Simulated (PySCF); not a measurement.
# C₃H₈Cl₂GeSi (SMILES [Cl][GeH2][SiH2]C1(Cl)CC1): what the fields show

The calculation's input:

```
{"job": {"kind": "uv", "xc": "PBE0", "basis": "def2-SVPD", "nstates": 8, "ntriplets": 3}, "charge": 0, "multiplicity": 1}
Cl     2.598136    -0.152405     2.243970
Ge     2.543642    -0.631824     0.185798
Si     0.737665     0.364550    -0.954942
C     -0.802606    -0.200946    -0.010678
Cl    -0.525529    -1.826043     0.647251
C     -1.639548     0.718677     0.825274
C     -2.201487     0.129078    -0.428349
H      2.646114    -2.146734     0.130336
H      3.912200    -0.190010    -0.327876
H      0.635163    -0.133912    -2.329088
H      0.758176     1.830910    -0.980276
H     -1.376757     1.766071     0.834178
H     -2.008790     0.351952     1.771196
H     -2.955834    -0.637396    -0.337314
H     -2.324957     0.766021    -1.291393
```

Launched as:

```sh
OMP_NUM_THREADS=1 python probes_run.py task.json out
```

Geometry: GFN2-xTB.

Computed with PySCF, PBE0/def2-SVPD, SCF density, gas phase.

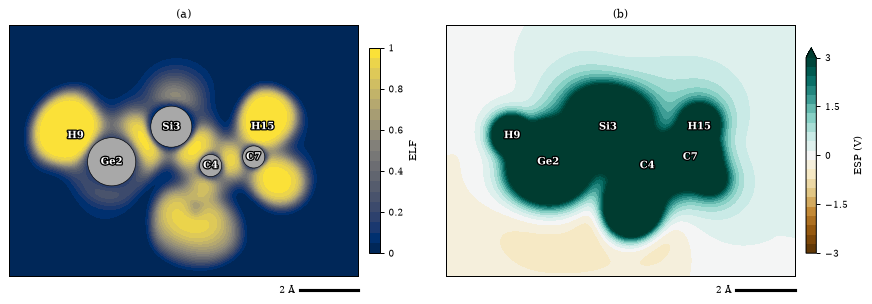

Figure 1. (a) electron localisation function; (b) electrostatic potential on the plane of atoms Si3, Ge2 and H9. Grey discs cover the atomic cores in the ELF map.

### What do the fields say about this system?

The plane passes through Ge, Si, C and H nuclei. C–C (1.50 Å): the ELF peaks at about 0.90 between the atoms, as expected for localised, covalent bonding. C–Si (1.89 Å): the ELF peaks at about 0.95 between the atoms, as expected for a covalent bond. Si–Ge (2.36 Å): the ELF peaks at about 0.95 between the atoms; localised, covalent bonding. C–H (1.08 Å): the ELF climbs to about 1 towards the hydrogen, as it does in any bond to H; an ordinary covalent bond to hydrogen. The ELF also peaks beside Cl5, away from the bonds: lone-pair regions. In this plane, outside the dense part of the molecule, the potential is most negative (−0.6 V) near Cl5, which lies off the plane.

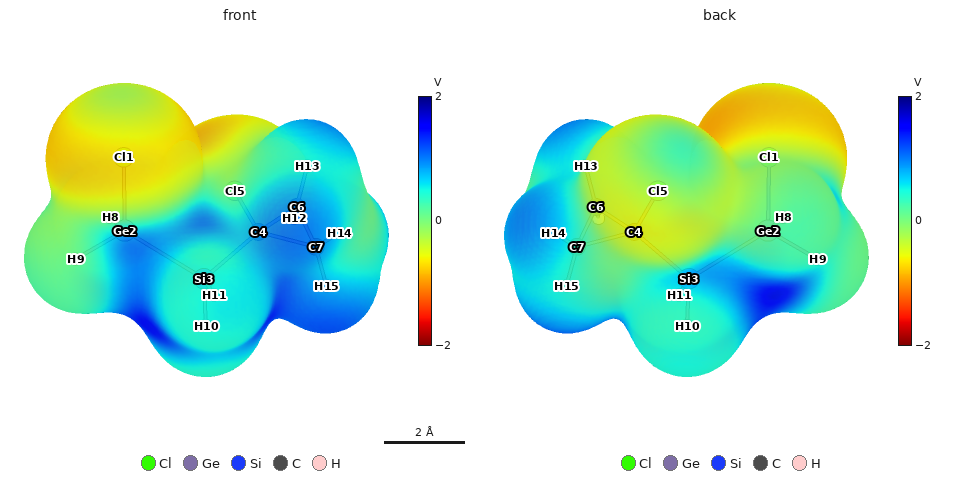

Figure 2. The molecular electrostatic potential painted on the density surface at 0.002 e/bohr³, seen from the front and from behind; red is negative and blue positive.

### Where is the surface potential most negative and most positive?

The most negative region (about −0.9 V) lies over Cl1 and Cl5, the most positive (about +1.5 V) over Ge2 and Si3. Cl5 shows a σ-hole: about +0.4 V at the tip opposite its bond, against about −0.5 V on its flanks.

### What dipole moment does the calculation give?

Its dipole moment is 3.13 D.

Time and hardware: the TDDFT PBE0/def2-SVPD run behind this (15 atoms in its input) needed 2.1 min on one thread of Arm Neoverse N1, with a peak memory of 0.98 GiB. The host was shared with other jobs.
